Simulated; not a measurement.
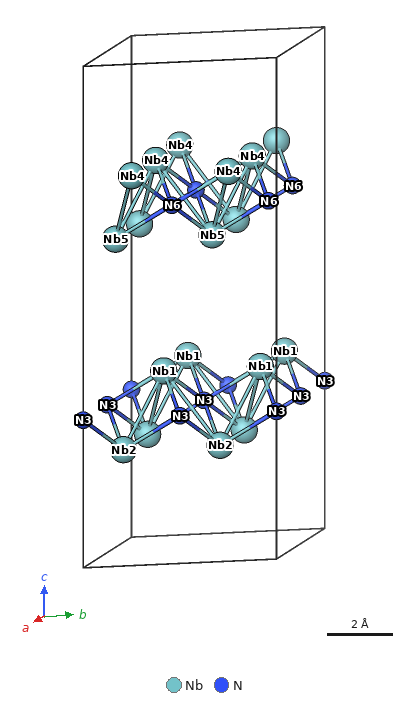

The input geometry (ball-and-stick view of the 2 × 2 repeat of the cell, with the vacuum cut short, seen slightly off an axis; atoms are numbered from 1 in the order of the input).

## Nb₂N: single-point calculation

- system: Nb₂N (slab, 6 atoms in the cell)
- method: DFT PBE+D3(BJ), scalar-relativistic, plane waves, PAW, PAW set soft_1, no spin polarisation

Figures and captions count atoms from 1; the log counts them from 0 in places.

## Input
```yaml
crystal:
  lattice:
    - [3.1149508386, 0.0, 0.0]
    - [-1.5574754193, 2.6976265578, 0.0]
    - [0.0, 0.0, 22.0289402058]
  atoms:
    - { symbol: Nb, position: [0.3333333333, 0.6666666667, 0.3070719717] }
    - { symbol: Nb, position: [0.6666666667, 0.3333333333, 0.2042767359] }
    - { symbol: "N", position: [0.0, 0.0, 0.2556743538] }
    - { symbol: Nb, position: [0.0, 1.5, 0.6005254943] }
    - { symbol: Nb, position: [0.3333333333, 1.1666666667, 0.4977302585] }
    - { symbol: "N", position: [-0.3333333333, 0.8333333333, 0.5491278764] }
basis:
  ecutwfc: 420
kpoints:
  mp_grid: { grid: [12, 12, 1] }
hamiltonian:
  xc: pbe
  pseudopotentials: { kind: paw, paw: { folder: soft_1 } }
  dispersion: d3bj
scf:
  occupations: { method: gaussian, width: 0.1 }
output:
  forces: true
  eigenvalues: true
  write_density: true
  write_potential: true
  elf: true
  volumetric_format: npy
efield:
  axis: 3
  dipole_correction: true
  ramp_width: 0.04
```

Machine: 1 thread of Arm Neoverse V1, 24 GiB of memory available, shared host.

Run as:
```bash
dft run input.yaml --threads 1 --pin off --max-ram 3072MiB --backend cpu --events-out ev --progress --plain --runs-dir out
```

## What the program printed
```
Engine: dft, aarch64-unknown-linux-gnu
Pseudopotentials: kind: paw
Pseudopotential: Nb, paw, valence charge 13, recommended cutoff 420 eV (normal), [file]
Pseudopotential: N, paw, valence charge 5, recommended cutoff 420 eV (normal), [file]
Functional definition: PBE
  parameter kappa = 0.804
  parameter beta = 0.06672455060314922
  exchange = pbe_x(kappa = kappa, mu = beta*pi^2/3)
  correlation = pbe_c(beta = beta)
Crystal: 6 atoms, lattice volume = 185.109 Å³
Basis set: ecut = 420 eV, 3577 PW (Γ), exchange–correlation on 48×48×300 points (8 copies of the dense FFT grid, shifted against one another)
Bands: 38, of which v1, the nominal top of the filled ones, is band 31 counted from 1 (30 counted from 0)
Symmetry: 2 space group operations
k-points: 43 of 144 (time reversal used)
Non-local potential: Nb, projectors of the file, l = 0: 3, l = 1: 2, l = 2: 2, l = 3: 1
Non-local potential: N, projectors of the file, l = 0: 2, l = 1: 2, l = 2: 1
PAW form: soft (Blöchl's): semilocal exchange-correlation on the pseudo side does not see the compensation charge
PAW one-centre angular grid: Nb, 590 points (default); XC on 64 Gauss nodes
PAW one-centre angular grid: N, 110 points (default); XC on 64 Gauss nodes
Initial density: superposition of atomic densities (neutral atoms: chi_scale 0, normalization atom)
Initial wavefunctions: pseudopotential atomic-orbital guess
Functional: x = pbe(κ = 0.804, μ = 0.2195149727645171), c = pbe(β = 0.06672455060314922)
SCF iter   1: F=—  HF=-18988.204698 eV  |F-HF|=—  |Δ(HF+E_count)|=         —  Δρ=1.10e-1  dr2=3.90e1  ethr=3.10e-3  p=0.000 e·Å  D=9.45e-8 V/Å  ΔV_dip=-0.00 eV  dr2_dipole=2.71e-8  V_vac-E_F(+/−)=5.75/5.75 eV  ⟨swp⟩=7.5  Hψ=8139  notcnv=0
efield: sawtooth ramp at fractional position 0.8824 (placed from the atoms, in the widest stretch of the axis that holds none; the zero of the levels goes with the place), width 0.0400; the density the first Hamiltonian is built on has a dipole p = 0.000 e·Å; the dipole correction subtracts the counter field D = 9.45e-8 V/Å, which shifts the + side's vacuum level by -0.00 eV against the − side's; the planar-averaged density in the ramp window peaks in size at 2.2e-6 e/Å³
preconditioner: auto → LDOS  [metal: Δε(μ)=0.031 eV  Ē_g=6.578 eV  σ=0.100 eV  W_gap=0.17  n_scr=14 (ndim 8)  ℏωp=13.9 eV  f_vac=0.417  D(μ)=5.87/eV (n_scr^D=34)  β→1.0]
SCF iter   2: F=—  HF=-18979.574455 eV  |F-HF|=—  |Δ(HF+E_count)|=    8.63e0  Δρ=3.42e-2  dr2=3.30e0  ethr=3.10e-3  p=0.000 e·Å  D=1.72e-4 V/Å  ΔV_dip=-0.00 eV  dr2_dipole=4.26e-3  V_vac-E_F(+/−)=5.04/5.05 eV  ⟨swp⟩=4.3  Hψ=4556  notcnv=0  defer=51
SCF iter   3: F=—  HF=-18979.580400 eV  |F-HF|=—  |Δ(HF+E_count)|=   5.94e-3  Δρ=1.74e-2  dr2=8.67e-1  ethr=3.10e-3  p=0.001 e·Å  D=7.56e-4 V/Å  ΔV_dip=-0.02 eV  dr2_dipole=6.71e-5  V_vac-E_F(+/−)=4.61/4.62 eV  ⟨swp⟩=3.2  Hψ=3290  notcnv=0  defer=51
SCF iter   4: F=—  HF=-18979.379759 eV  |F-HF|=—  |Δ(HF+E_count)|=   2.01e-1  Δρ=3.14e-3  dr2=3.57e-2  ethr=1.40e-3  p=0.000 e·Å  D=2.90e-5 V/Å  ΔV_dip=-0.00 eV  dr2_dipole=3.47e-6  V_vac-E_F(+/−)=4.59/4.59 eV  ⟨swp⟩=3.2  Hψ=3977  notcnv=0  defer=55
SCF iter   5: F=—  HF=-18979.378458 eV  |F-HF|=—  |Δ(HF+E_count)|=   1.30e-3  Δρ=8.45e-4  dr2=1.16e-3  ethr=5.77e-5  p=0.000 e·Å  D=6.00e-5 V/Å  ΔV_dip=-0.00 eV  dr2_dipole=6.05e-6  V_vac-E_F(+/−)=4.62/4.62 eV  ⟨swp⟩=2.1  Hψ=2288  notcnv=0  defer=55
SCF iter   6: F=—  HF=-18979.379409 eV  |F-HF|=—  |Δ(HF+E_count)|=   9.52e-4  Δρ=2.08e-4  dr2=6.96e-5  ethr=1.87e-6  p=0.000 e·Å  D=2.31e-5 V/Å  ΔV_dip=-0.00 eV  dr2_dipole=1.32e-6  V_vac-E_F(+/−)=4.60/4.60 eV  ⟨swp⟩=2.5  Hψ=3053  notcnv=0  defer=55
SCF iter   7: F=—  HF=-18979.379327 eV  |F-HF|=—  |Δ(HF+E_count)|=   8.24e-5  Δρ=7.63e-5  dr2=2.24e-5  ethr=1.12e-7  p=-0.000 e·Å  D=-3.44e-6 V/Å  ΔV_dip=0.00 eV  dr2_dipole=6.02e-8  V_vac-E_F(+/−)=4.59/4.59 eV  ⟨swp⟩=3.1  Hψ=3501  notcnv=0  defer=55
SCF iter   8: F=—  HF=-18979.379324 eV  |F-HF|=—  |Δ(HF+E_count)|=   2.76e-6  Δρ=2.13e-5  dr2=7.53e-7  ethr=3.62e-8  p=-0.000 e·Å  D=-4.01e-6 V/Å  ΔV_dip=0.00 eV  dr2_dipole=4.84e-10  V_vac-E_F(+/−)=4.59/4.59 eV  ⟨swp⟩=2.6  Hψ=2771  notcnv=0  defer=55
SCF iter   9: F=—  HF=-18979.379325 eV  |F-HF|=—  |Δ(HF+E_count)|=   3.11e-7  Δρ=5.31e-6  dr2=1.28e-7  ethr=1.61e-10  p=-0.000 e·Å  D=-1.15e-6 V/Å  ΔV_dip=0.00 eV  dr2_dipole=4.98e-11  V_vac-E_F(+/−)=4.59/4.59 eV  ⟨swp⟩=21.7  Hψ=17021  notcnv=0
SCF iter  10: F=-18979.379325 eV  HF=-18979.379325 eV  |F-HF|=7.75e-10  |Δ(HF+E_count)|=   8.51e-9  Δρ=1.91e-6  dr2=6.88e-9  ethr=1.61e-10  p=-0.000 e·Å  D=-6.55e-7 V/Å  ΔV_dip=0.00 eV  dr2_dipole=1.32e-11  V_vac-E_F(+/−)=4.59/4.59 eV  ⟨swp⟩=11.3  Hψ=12608  notcnv=0
SCF 1 converged in 10 iterations: F = -18979.379325 eV  dr2 = 6.88e-9
  greatest PAW one-centre occupation: 0.998 electrons in one spin orbital (limit 2), on the Nb atom at site 1 (counted from 0), in its partial waves of l = 0
```

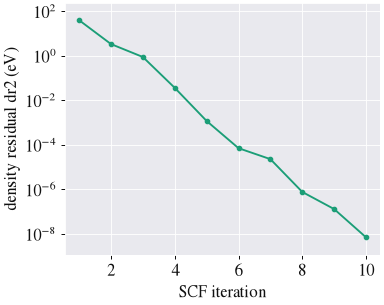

Convergence of the self-consistent field: density residual dr2 against the SCF iteration. The residual falls at every step.

```
WARN: The output density's exchange-correlation potential varies sharply where the density is thin. Do not read a vacuum level from v_tot or v_xc, or from such a field of the output density. On a cell that repeats whose density bears no net charge and no dipole along the vacuum's axis use v_es (v_loc + v_h of the components); under efield.dipole_correction with no amplitude use v_es + v_field, which holds any external_charges[].barrier, or the levels of the report's work_function block, which leave it out; under a non-zero efield.amplitude the vacuum is tilted and has no level; on a cell that repeats and bears such a dipole with no correction it is tilted too, and efield.dipole_correction with no amplitude gives each side of its ramp a level where efield: is served; in a cell that repeats whose density bears a net charge (total_charge, or a fill off its count) it is curved and has none; of a slab under crystal.periodic whose density bears no net charge use v_es, which has a level on each side, short of where the two are joined; of another it falls or rises all the way out and has none; of a slab beside external_charges read slab_vacuum_level instead, which it has where they leave it neutral. The grid or the basis barely resolves most such structure, and the values can differ between equally converged runs; as a rule a tighter scf.convergence.dr2_threshold does not remove it. Where the density itself ripples (under the LDA too) a higher basis.ecutwfc lessens it. The files hold the spikes' plane waves up to the density's cutoff. Files: v_tot_of_output_density and the like, and their columns of v_z.tsv (output.write_potential); v_xc_of_output_density and the like, and their columns of v_comp_z.tsv (output.write_potential_components). Measured: with its Gaussian average of σ = 0.25 Å subtracted twice, the exchange-correlation potential is over 0.1 eV at 2176 of the grid points where the equally averaged density (valence and model cores) is under 1e-3 e/Å³, and 0.775 eV at the most among them, at an averaged density of 7.5e-7 e/Å³. The input density's (outcome.potential() and, of a run that writes arrays, v_tot and v_xc) is over 0.1 eV, so measured, at 1205 points of its own thin density, 0.709 eV at the most. See output.write_potential in the manual, Limitations
SCF converged after 10 iterations
Free energy (F): -18979.379325 eV
Harris-Foulkes:  -18979.379325 eV  (|F-HF|=7.75e-10)
Internal energy: -18979.358720 eV  (E = F + TS)
E sigma→0 (E₀):  -18979.369022 eV
Entropy (-TS):   -0.020605 eV (-3.434 meV/atom)
Fermi energy:    5.762656 eV
Dipole field:    D = 0.000004 V/Å  (p = 0.000005 e·Å, saw-weighted, corrected)
Work function:   Φ+ = 4.5856 eV   Φ− = 4.5857 eV
Levels:          The Fermi level and band energies are counted from a zero that moves with the ramp; work functions are not
--- Per-component energies (eV) ---
  E_band       = -1010.797637
  E_kinetic    = 1747.931982
  E_local      = -37890.122574  (includes V_loc(G=0)·N_el)
  E_nonlocal   = 447.789084
  E_hartree    = 18071.360120
  E_xc         = -779.053423
  E_vxc        = -949.807095  (∫ρ·V_xc dr)
  E_paw        = -12583.804976  (= ΣΔE_a)
  E_vpaw       = -509.310911  (= ΣTr[D̂ρ^β])
  E_aug_tail   = 0.001901  (compensation charges beyond the density's cutoff)
  E_efield     = 0.000000  (sawtooth field / dipole correction)
  E_vefield    = 0.000000  (∫n·V_field dr)
  E_ewald      = 12008.751688
  E_disp       = -2.212522  (pairwise vdW)
  E_smearing   = -0.020605  (= −TS)
  E_closure    = 0.000000  (closes the sum)
  Σ components = -18979.379325   (vs F -18979.379325, Δ=0.00e0)
--- Forces (eV/Å), atoms counted from 1 ---
  atom   1  Nb     0.00295508     0.00170612     0.93274889
  atom   2  Nb     0.00099694     0.00057558    -0.12525999
  atom   3  N     -0.03230817    -0.01865313     0.10339188
  atom   4  Nb    -0.00099669    -0.00057544     0.12527648
  atom   5  Nb    -0.00295486    -0.00170599    -0.93276586
  atom   6  N      0.03230669     0.01865228    -0.10338909
  max |Σ_I F_I| component: 2.31e-6 eV/Å
--- Band table (eV; the first three rows and the last of 43) ---
  k-point 0: bands = ["-49.8534", "-49.8533", "-49.6935", "-49.6934", "-26.5037", "-26.5013", "-25.5920", "-25.5889", "-25.5764", "-25.5764", "-25.5738", "-25.5737", "-25.4574", "-25.4573", "-25.4550", "-25.4549", "-10.7343", "-10.7312", "-2.0283", "-2.0151", "-0.7473", "-0.7471", "-0.7471", "-0.7471", "3.3586", "4.2614", "4.5680", "4.8130", "4.8137", "4.8140", "4.8143", "5.0621", "5.0668", "6.7163", "6.7206", "6.7254", "6.7310", "6.7781"]
  k-point 1: bands = ["-49.8454", "-49.8453", "-49.6902", "-49.6902", "-26.4914", "-26.4891", "-25.6688", "-25.6675", "-25.5958", "-25.5958", "-25.5562", "-25.5547", "-25.4938", "-25.4936", "-25.4587", "-25.4587", "-10.7022", "-10.6996", "-1.8758", "-1.8635", "-0.8687", "-0.8609", "-0.7128", "-0.7128", "3.4929", "4.3236", "4.3438", "4.5093", "4.7298", "4.9414", "4.9415", "5.1198", "5.1302", "6.0074", "6.2999", "6.6627", "6.6629", "7.0640"]
  k-point 2: bands = ["-49.8229", "-49.8229", "-49.6818", "-49.6817", "-26.4604", "-26.4586", "-25.8227", "-25.8217", "-25.6457", "-25.6457", "-25.6052", "-25.6047", "-25.5484", "-25.5469", "-25.4688", "-25.4688", "-10.6276", "-10.6261", "-1.5171", "-1.5045", "-1.0736", "-1.0575", "-0.6330", "-0.6329", "3.5434", "3.7067", "3.9197", "4.6012", "4.6766", "4.9404", "5.2454", "5.2894", "5.2907", "5.9406", "6.3281", "6.7407", "6.7408", "7.2842"]
  k-point 42: bands = ["-49.7148", "-49.7147", "-49.6624", "-49.6623", "-26.5052", "-26.5051", "-26.3363", "-26.3356", "-25.8204", "-25.8197", "-25.8188", "-25.8186", "-25.6511", "-25.6492", "-25.5338", "-25.5336", "-10.5090", "-10.5090", "-1.6935", "-1.6815", "-0.5124", "-0.5096", "-0.2708", "-0.2671", "2.1274", "2.1513", "5.0930", "5.4983", "5.5566", "5.9596", "6.6538", "6.9825", "7.1722", "7.4794", "7.5207", "7.7131", "7.7346", "7.9096"]
```

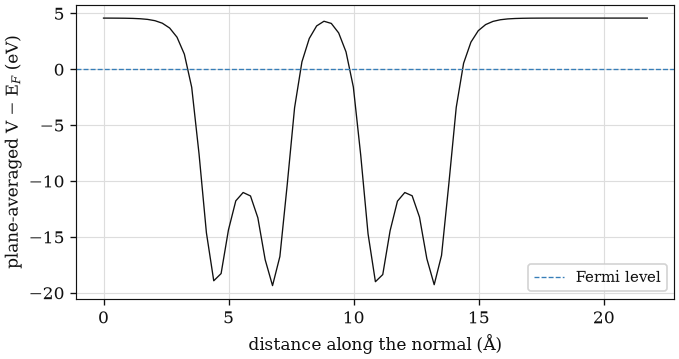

Plane average of the electrostatic potential energy of an electron across the cell, from the Fermi level. The vacuum level lies 4.59 eV above the Fermi level.

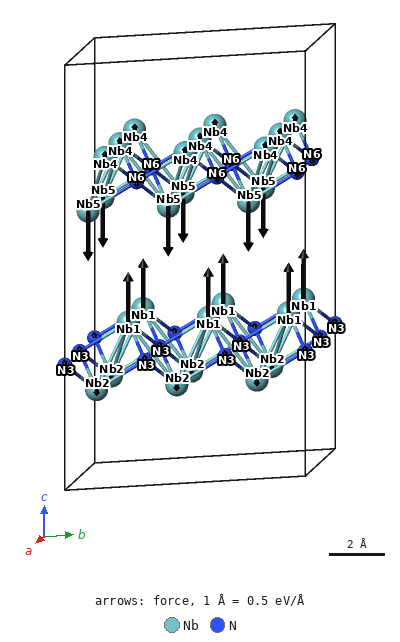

Forces on the atoms as black arrows (ball-and-stick view of the 2 × 3 repeat of the cell, with the vacuum cut short, seen slightly off an axis; atoms are numbered from 1 in the order of the input). The largest act on Nb1, Nb5 (0.93 eV/Å). The geometry is not a stationary point of this energy.

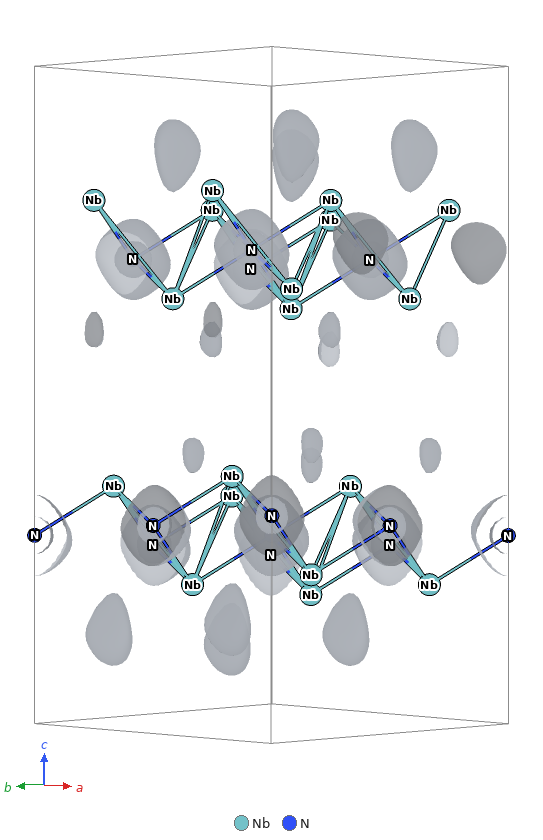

Isosurface of the electron localisation function at 0.65 (grey), seen at an oblique angle. Core shells and regions of very low density are left out. Sticks mark near contacts. Counts are for one cell; the picture repeats the cell along the surface. Profiles from the grid: Nb–N (2.13 Å): the ELF peaks at about 0.80 in the valence shell of N, 0.6 Å from its nucleus, and drops to about 0.20 between the two atoms (no shared pair; the contact is polar). Nb–Nb (2.89 Å): the ELF is about 0.25 at the midpoint; no localised pair between them. The fields are those of the smooth PAW valence density.

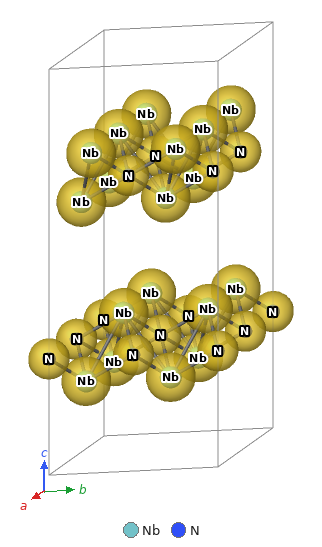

Isosurface of the valence electron density at 1 e/Å³ (yellow), seen slightly off an axis. Sticks mark near contacts. At this value the density breaks into separate islands; it holds about 65 % of the electrons treated as valence (semicore included). It is pinched off along the Nb–N (2.13 Å) and Nb–Nb (2.89 Å) contacts. On the grid the lowest density along these lines, outside the cores, is 0.65 e/Å³ (Nb–N, 2.13 Å) and 0.3 e/Å³ (Nb–Nb, 2.89 Å).

## Summary

```tsv
quantity	value
outcome	converged
electrons treated	62
free energy	−18979.3793 eV
work function, top face	4.59 eV
work function, bottom face	4.59 eV
Fermi energy	5.763 eV
gap on the k-point mesh	none (metallic)
work function (upper face)	4.59 eV
largest force (length of the vector)	0.933 eV/Å
wall time	46 s
peak memory	0.49 GiB
```

## Remarks

The program warns: the exchange-correlation potential is rough where the density is thin.
